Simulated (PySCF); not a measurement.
# HF: geometry relaxation

- system: HF
- method: RKS PBE0-D4/def2-TZVP, density fitting (PySCF 2.14.0)

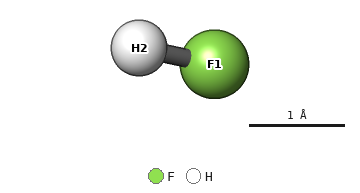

**Figure 1.** The input geometry (ball-and-stick view, seen at a tilt; atoms are numbered from 1 in the order of the input). Bond lengths as drawn: F–H 0.94 Å.

## Summary

| quantity | value |
| --- | --- |
| outcome | converged |
| total energy | −2731.8039 eV |
| largest force (length of the vector) at the end | 0.001 eV/Å |
| hardware | 4 threads of Arm Neoverse V1, 23 GiB of memory available, shared host |
| wall time | 2.1 s (CPU time 4.4 s) |
| peak memory | 0.31 GiB |

## Input file
```python
import json, numpy as np
from pyscf import gto, scf, dft, mp, cc
EV, BOHR = 27.211386245988, 0.529177210903
mol = gto.M(atom="""
F -2.400431 -1.146329 -0.996107
H -1.641932 -0.701408 -0.655843
""", basis="def2-tzvp", charge=0, spin=0, max_memory=8670, verbose=0)
def mean_field(mol, dm=None):
    mf = dft.RKS(mol, xc="pbe0").density_fit()
    mf.conv_tol = 1e-9; mf.grids.level = 4
    mf.kernel(dm0=dm)
    if not mf.converged: mf = mf.newton().run(mf.mo_coeff, mf.mo_occ)
    assert mf.converged
    return mf
def d4(mol):
    from pyscf.dispersion.dftd4 import DFTD4Dispersion
    real = gto.M(atom=[(mol.atom_pure_symbol(i), mol.atom_coord(i)) for i in range(2)], unit='B', charge=mol.charge, spin=None, basis='def2-svp', verbose=0)
    r = DFTD4Dispersion(real, xc="pbe0", atm=True).get_dispersion(grad=True); return r["energy"], r["gradient"]
def energy_and_gradient(mol, dm=None):
    mf = mean_field(mol, dm); e, g = d4(mol)
    return mf, (mf.e_tot + e) * EV, (mf.nuc_grad_method().kernel()[:2] + g) * EV / BOHR
out = {}
# rational-function steps on a BFGS-updated Hessian; the first Hessian (eV/A^2) comes from GFN2-xTB
H = np.load("h0.npy"); x = mol.atom_coords(unit="A").ravel(); dm = old = None; trust = 0.2; steps = []
for it in range(90):
    mol.set_geom_(x.reshape(-1, 3), unit="A"); mf, e, g = energy_and_gradient(mol, dm); g = g.ravel(); dm = mf.make_rdm1()
    print(f"relax step {it + 1}: E = {e:.6f} eV, largest force component {abs(g).max():.4f} eV/A", flush=True); steps.append([e, x.reshape(-1, 3).tolist(), (-g).reshape(-1, 3).tolist()])
    if abs(g).max() < 0.008: out['converged'] = True; break
    if old is not None:
        s, z = x - old[0], g - old[1]
        if s @ z > 1e-8: H = H + np.outer(z, z) / (s @ z) - np.outer(H @ s, H @ s) / (s @ H @ s)
        trust = max(0.03, trust / 2) if e > old[2] + 1e-4 else min(0.35, trust * 1.3)
    w, V = np.linalg.eigh(H); w = np.maximum(abs(w), 0.08); f = V.T @ g; M = np.diag(np.append(w, 0.0)); M[-1, :-1] = M[:-1, -1] = f
    dx = V @ (-f / (w - np.linalg.eigvalsh(M)[0])); big = np.linalg.norm(dx.reshape(-1, 3), axis=1).max(); dx *= min(1, trust / big)
    old = (x, g, e); x = x + dx
out.update(energy=e, forces=steps[-1][2], positions=steps[-1][1], steps=steps)
out['s2'] = mf.spin_square()[0]; out['nelec'] = mol.nelec
print(f"Total energy {out['energy']:.6f} eV, <S^2> {out['s2']:.4f}")
json.dump(out, open("out.json", "w"), default=float)
```

Command:
```bash
OMP_NUM_THREADS=4 python run.py
```

## What the program printed
```
relax step 1: E = -2731.788839 eV, largest force component 1.0285 eV/A
relax step 2: E = -2731.802948 eV, largest force component 0.2717 eV/A
relax step 3: E = -2731.803856 eV, largest force component 0.0226 eV/A
relax step 4: E = -2731.803862 eV, largest force component 0.0005 eV/A
```

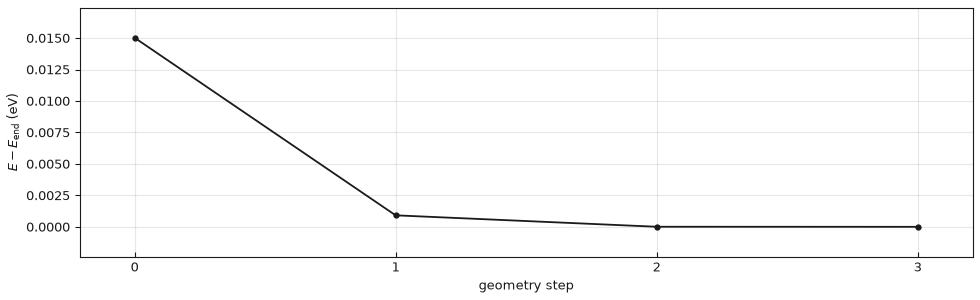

**Figure 2.** Progress of the relaxation, step by step (the first geometry is step 0 here and step 1 in the log). The largest moves after the best rigid fit, 0.011 Å, are those of F1 and H2. By element the largest moves are F 0.011 Å, H 0.011 Å. Among the contacts that change: F1–H2 0.943 → 0.920 Å. After 3 geometry steps the energy has fallen by 0.015 eV. Largest force component: 1 eV/Å at the start, 0.0005 eV/Å at the end. (Atoms are counted from 1 in the order of the input.)

```
Total energy -2731.803862 eV, <S^2> 0.0000
```

## Trajectory as extended XYZ (Å, eV, eV/Å), 4 frames, from step=1 to step=4
```
2
Properties=species:S:1:pos:R:3:forces:R:3 step=1 energy=-2731.78884
F    -2.4004   -1.1463   -0.9961    1.0284   0.6033   0.4613
H    -1.6419   -0.7014   -0.6558   -1.0285  -0.6033  -0.4614
2
Properties=species:S:1:pos:R:3:forces:R:3 step=2 energy=-2731.80295
F    -2.3895   -1.1398   -0.9912   -0.2717  -0.1593  -0.1219
H    -1.6537   -0.7082   -0.6612    0.2717   0.1593   0.1219
2
Properties=species:S:1:pos:R:3:forces:R:3 step=3 energy=-2731.80386
F    -2.3923   -1.1412   -0.9925    0.0225   0.0132   0.0101
H    -1.6518   -0.7069   -0.6604   -0.0226  -0.0133  -0.0101
2
Properties=species:S:1:pos:R:3:forces:R:3 step=4 energy=-2731.80386
F    -2.3927   -1.1412   -0.9928    0.0004   0.0003   0.0002
H    -1.6525   -0.7072   -0.6608   -0.0005  -0.0003  -0.0002
```
